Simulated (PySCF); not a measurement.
# C4H8F3NSi: what the fields show

Input file:

```
{"job": {"kind": "uv", "xc": "CAM-B3LYP", "basis": "def2-SVPD", "dynamic": true, "nstates": 6, "ntriplets": 0}, "charge": 0, "multiplicity": 1}
F      2.112464     1.659716     0.047512
C      2.371223     0.356981     0.263114
F      3.259050    -0.025105    -0.672302
F      2.995404     0.277139     1.452463
Si     0.764943    -0.720406     0.194750
C     -0.263944    -0.269938    -1.314276
C     -1.675910    -0.127496    -0.719797
C     -1.568024     0.438958     0.698427
N     -0.437006    -0.228122     1.325738
H      1.262874    -2.118125     0.353392
H      0.102966     0.695553    -1.702211
H     -0.221289    -0.993649    -2.140609
H     -2.147070    -1.122807    -0.664120
H     -2.325793     0.503853    -1.346041
H     -2.498841     0.248406     1.259350
H     -1.437446     1.539510     0.657243
H     -0.324908    -0.108302     2.323529
```

Launched as:

```sh
OMP_NUM_THREADS=1 python probes_run.py task.json out
```

Geometry: PBE0-D3(BJ)/def2-SVP.

The calculation used CAM-B3LYP/def2-SVPD, SCF density, gas phase in PySCF 2.14.0.

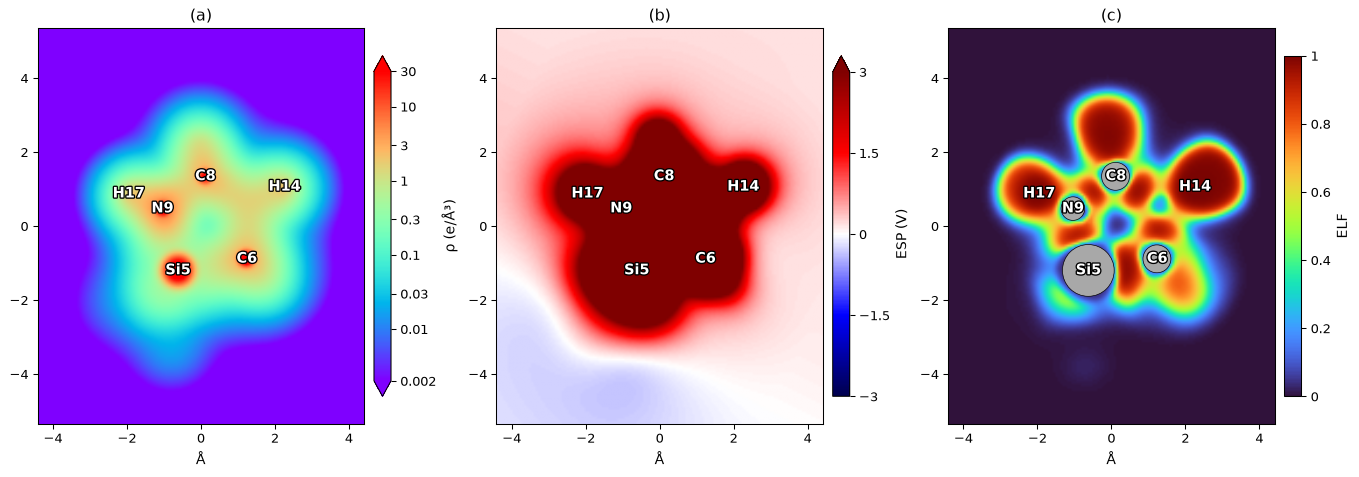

Figure 1. (a) total electron density; (b) molecular electrostatic potential; (c) electron localisation function on the plane of atoms C6, Si5 and N9. Grey discs cover the atomic cores in the ELF map.

Question: Read the bonding off the picture.

Answer: Atoms in the plane: Si, C, N and H. C–N (1.46 Å): ρ at the midpoint is about 1.9 e/Å³; the ELF peaks at about 0.95 between the atoms; a shared electron pair. Si–N (1.72 Å): ρ at the midpoint is about 1.1 e/Å³; the ELF peaks at about 0.90 between the atoms: a shared but strongly polarised pair. C–Si (1.88 Å): ρ is about 0.97 e/Å³ halfway; the ELF peaks at about 0.95 between the atoms, as expected for a shared electron pair. N–H (1.01 Å): the density is about 2.8 e/Å³ at the midpoint; the ELF climbs to about 1 towards the hydrogen, as it does in any bond to H; an ordinary covalent bond to hydrogen. In this plane, outside the dense part of the molecule, the potential is most negative (−0.3 V) near F3, which lies off the plane.

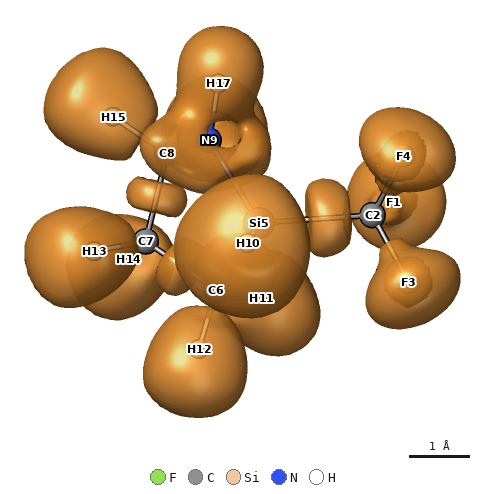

Figure 2. Isosurface of the electron localisation function at 0.75 (orange), seen at a tilt. Core shells and regions of very low density are left out.

Question: Identify the bonds, lone pairs and shells in this picture.

Answer: The ELF exceeds this value in two regions between bonded C–C atoms (shared pairs), two regions between bonded C–Si atoms (shared pairs), seven regions around hydrogen nuclei, three regions on F in which the atom's valence shell and bonds are merged and one joined region spread over several atoms (H, N), in which their bonds and any lone pairs are merged.


C–F (1.35 Å): the ELF peaks at about 0.85 between the atoms, as expected for a shared but strongly polarised pair.

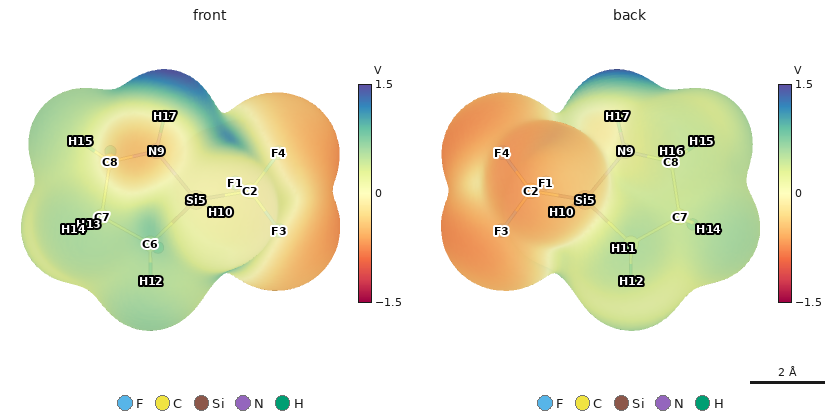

Figure 3. The molecular electrostatic potential painted on the density surface at 0.001 e/bohr³, seen from the front and from behind; the colour scale runs from red (negative) to blue (positive).

Question: Which sites attract a positive test charge, and which a negative one?

Answer: A positive charge is drawn to the negative regions and a negative charge to the positive ones. The most negative region (about −0.7 V, or −16 kcal/mol for a unit charge) lies over F1, F3 and F4, the most positive (about +1.4 V, or +32 kcal/mol for a unit charge) over H17.

Question: How polar is the molecule by this calculation?

Answer: Its dipole moment is 3.06 D.

Cost: the TDDFT CAM-B3LYP/def2-SVPD run behind this (17 atoms in its input) needed 91 s (wall time) on one thread of Arm Neoverse V1, with a peak memory of 1.3 GiB. The host was shared, so the time is rough.
